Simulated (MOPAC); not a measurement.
**C2H4ClI (SMILES CC(Cl)I) at AM1**

Aim: the vertical ionisation energy of C2H4ClI at AM1, from 2 runs. 

The results are computed with MOPAC 23.2.5.

7 further runs of the same task are left out: 7 set aside as unsound or not needed.

## 1. The molecule

C2H4ClI: 8 atoms, total charge 0, spin state singlet. As SMILES, `CC(Cl)I`. The shape was relaxed beforehand at AM1.

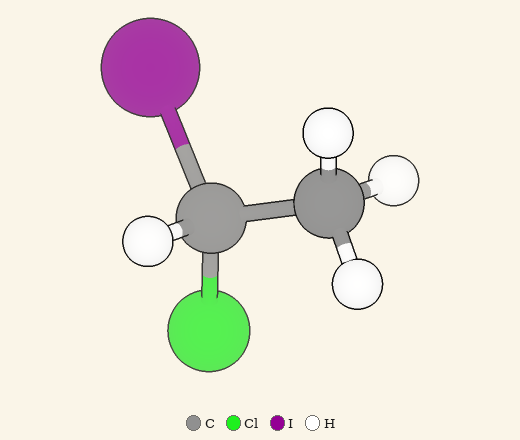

Viewed from a chosen angle; carbon grey, chlorine green, iodine purple, hydrogen white.

## 2. Vibrational wavenumbers at AM1

run.mop

```
FORCE THERMO(298,398,100) AM1 AUX(PRECISION=9) THREADS=1
job C2H4ClI

C      0.275055 +1     0.778293 +1     0.062052 +1
C     -0.187621 +1    -0.650573 +1     0.069960 +1
Cl     1.133189 +1    -1.745361 +1    -0.268698 +1
I     -1.757604 +1    -0.967211 +1    -1.258965 +1
H      0.677883 +1     1.073654 +1    -0.937744 +1
H     -0.572188 +1     1.460176 +1     0.322621 +1
H      1.086360 +1     0.924815 +1     0.819148 +1
H     -0.575189 +1    -0.936600 +1     1.076328 +1
```

Started as:

```bash
$ mopac run.mop
```

run.out:

```text
MOPAC v23.2.5
AM1 CALCULATION RESULTS
[...]
           Empirical Formula: C2 H4 Cl I  =     8 atoms
      MOLECULAR POINT GROUP   :   C1
[...]
 DIPOLE           X         Y         Z       TOTAL
 POINT-CHG.    -0.728    -1.367    -0.128     1.554
 HYBRID        -0.423     0.653     0.995     1.263
 SUM           -1.151    -0.714     0.868     1.608
          GRADIENT NORM =   0.00878
[...]
          ZERO POINT ENERGY      35.169 KCAL/MOL
[...]
 FREQUENCY           180.44         C 1 -- H 5         +32.9% (329.1%)      0.0%
[...]
 FREQUENCY           190.17         C 1 -- C 2         +13.1% (162.7%)      0.0%
[...]
 FREQUENCY          3033.84         C 2 -- H 8         +80.6% ( 91.3%)    100.0%
[...]
 FREQUENCY          3048.27         C 1 -- H 7         +59.0% ( 79.5%)     98.8%
[...]
 FREQUENCY          3059.25         C 1 -- H 5         +47.6% ( 71.0%)     98.8%
[...]
 FREQUENCY          3148.13         C 1 -- H 5         +37.8% ( 59.3%)     97.1%
[...]
   TEMP. (K)   PARTITION FUNCTION   H.O.F.    ENTHALPY  HEAT CAPACITY ENTROPY
                                   KCAL/MOL   CAL/MOLE    CAL/K/MOL  CAL/K/MOL
 298.00  VIB.     0.5266D+01                  1466.9892    10.2524     8.2240
         ROT.     0.2525D+06                   888.2803     2.9808    27.6997
         INT.     0.1329D+07                  2355.2695    13.2332    35.9237
         TRA.     0.2540D+28                  1480.4672     4.9680    41.6355
         TOT.                       -5.201    3835.7367    18.2013    77.5592
 298.00  VIB.     0.5266D+01                  1466.9892    10.2524     8.2240
         ROT.     0.2525D+06                   888.2803     2.9808    27.6997
[...]
           FORCE CONSTANT IN CARTESIAN COORDINATES (Millidynes/A)
    ATOM   CHEMICAL       X               Y               Z
   NUMBER   SYMBOL  FORCE CONSTANT  FORCE CONSTANT  FORCE CONSTANT
      1       C        8.485122        8.166728        7.984497
      2       C        7.710407        5.396435        6.106632
      3      Cl        1.046923        3.780653        0.366296
      4       I        0.684683        1.108131        1.991988
      5       H        1.418596        1.559363        3.772234
      6       H        1.338486        4.723932        0.648932
      7       H        1.342680        1.767317        3.598724
      8       H        1.362449        1.537043        3.633873
[...]
 * JOB ENDED NORMALLY *
[...]
```

Run time: 0.16 s. Hardware: 1 thread of Intel Xeon Platinum 8375C at 2.90GHz (Ice Lake), shared host.

## 3. The doublet cation: the energy at AM1

job.mop

```
AM1 DISP UHF CHARGE=1 1SCF THREADS=1 AUX(PRECISION=6)
C2H4ClI, AM1

C      0.275055 1     0.778293 1     0.062052 1
C     -0.187621 1    -0.650573 1     0.069960 1
Cl     1.133189 1    -1.745361 1    -0.268698 1
I     -1.757604 1    -0.967211 1    -1.258965 1
H      0.677883 1     1.073654 1    -0.937744 1
H     -0.572188 1     1.460176 1     0.322621 1
H      1.086360 1     0.924815 1     0.819148 1
H     -0.575189 1    -0.936600 1     1.076328 1
```

Started as:

```bash
$ mopac job.mop
```

job.out (excerpt; [...] marks lines left out):

```text
MOPAC v23.2.5
AM1 CALCULATION RESULTS
[...]
           Empirical Formula: C2 H4 Cl I  =     8 atoms
      MOLECULAR POINT GROUP   :   C1
[...]
     SCF FIELD WAS ACHIEVED
[...]
                              SUM =        226.09948 KCAL/MOL = FINAL HEAT OF FORMATION
          TOTAL ENERGY            =      -1022.69747 EV
          ELECTRONIC ENERGY       =      -2547.22410 EV
          CORE-CORE REPULSION     =       1524.52663 EV
          COSMO AREA              =        126.27 SQUARE ANGSTROMS
          COSMO VOLUME            =        118.91 CUBIC ANGSTROMS
          IONIZATION POTENTIAL    =         16.761801 EV
          ALPHA SOMO LUMO (EV)    =        -16.846 -7.549
          BETA  SOMO LUMO (EV)    =        -16.762 -9.100
          NO. OF ALPHA ELECTRONS  =         13
          NO. OF BETA  ELECTRONS  =         12
          MOLECULAR WEIGHT        =        190.4111         POINT GROUP:  C1
[...]
              NET ATOMIC CHARGES AND DIPOLE CONTRIBUTIONS
  ATOM NO.   TYPE          CHARGE      No. of ELECS.   s-Pop       p-Pop
    1          C          -0.256436        4.2564     1.23491     3.02153
    2          C          -0.144791        4.1448     1.29307     2.85172
    3         Cl           0.084616        6.9154     1.98783     4.92756
    4          I           0.663561        6.3364     1.98084     4.35560
    5          H           0.133713        0.8663     0.86629
    6          H           0.133435        0.8666     0.86656
    7          H           0.179134        0.8209     0.82087
    8          H           0.206768        0.7932     0.79323
 DIPOLE           X         Y         Z       TOTAL
 POINT-CHG.    -0.347     1.747     1.329     2.222
 HYBRID         0.318    -0.061     0.325     0.458
 SUM           -0.029     1.686     1.654     2.362
[...]
                    (S**2)  =    0.781294
[...]
 * JOB ENDED NORMALLY *
[...]
```

It took 0.06 s on 1 thread of Intel Xeon Platinum 8375C at 2.90GHz (Ice Lake), shared host.

## 4. Outcome

Level: AM1.

```
                                          quantity           value
                     run 2, AM1: heat of formation   -5.2 kcal/mol
            run 2, AM1: lowest harmonic wavenumber        180 cm⁻¹
           run 2, AM1: highest harmonic wavenumber       3148 cm⁻¹
                     run 2, AM1: zero-point energy    147.1 kJ/mol
                      doublet cation: total energy    -37.58344 Eh
        doublet cation: HOMO energy (over α and β)       -16.76 eV
        doublet cation: LUMO energy (over α and β)        -9.10 eV
                 doublet cation: heat of formation  226.1 kcal/mol
                              doublet cation: ⟨S²⟩           0.781
vertical ionisation energy (to the doublet cation)       10.030 eV
```

In words: Removing an electron at fixed nuclei costs 10.03 eV (968 kJ/mol). All 18 modes (run 2, AM1) are real, so the shape is a minimum at this level.
